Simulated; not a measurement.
# SrVO₃/LiH/SrVO₃, plane by plane

A film of LiH between SrVO₃ on both sides, with empty space beyond the electrodes. The picture shows the structure after relaxing the atoms with PBE.

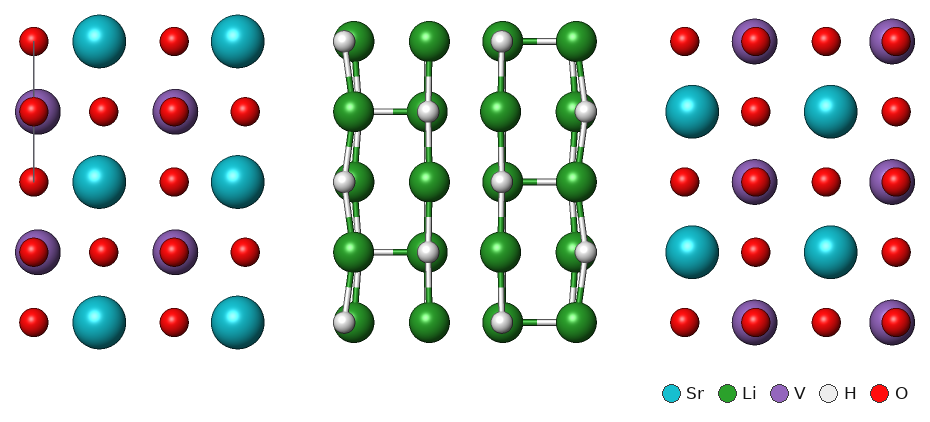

LiH has the rock-salt structure here. Left to right the picture shows four planes of SrVO₃, four planes that hold Li and H, and four planes of SrVO₃. From its first to its last plane the LiH film measures 6.17 Å. On both sides the electrode's nearest plane stands 3.06 Å away. The film's planes are no longer flat: the atoms of one plane differ in height by up to 0.42 Å. To share one net in the plane, the materials are stretched (+) or compressed (−) along the interface: LiH by −3.7 %.

```
plane         atoms  distance to the next (Å)
    1   2 O and 1 V                      1.82
    2  1 O and 1 Sr                      2.01
    3   2 O and 1 V                      1.84
    4  1 O and 1 Sr                      3.06
    5  2 H and 2 Li                      2.07
    6  2 H and 2 Li                      2.03
    7  2 H and 2 Li                      2.07
    8  2 H and 2 Li                      3.06
    9  1 O and 1 Sr                      1.84
   10   2 O and 1 V                      2.01
   11  1 O and 1 Sr                      1.82
   12   2 O and 1 V
```

Cost of the run (relaxation of atoms, PBE, SrLi2VH2O3, 36 atoms, k-mesh 6×6×1, cutoff 420 eV): 7.3 s of wall time on 1 × NVIDIA GB200 with 8 threads of Arm Neoverse V2, shared host.
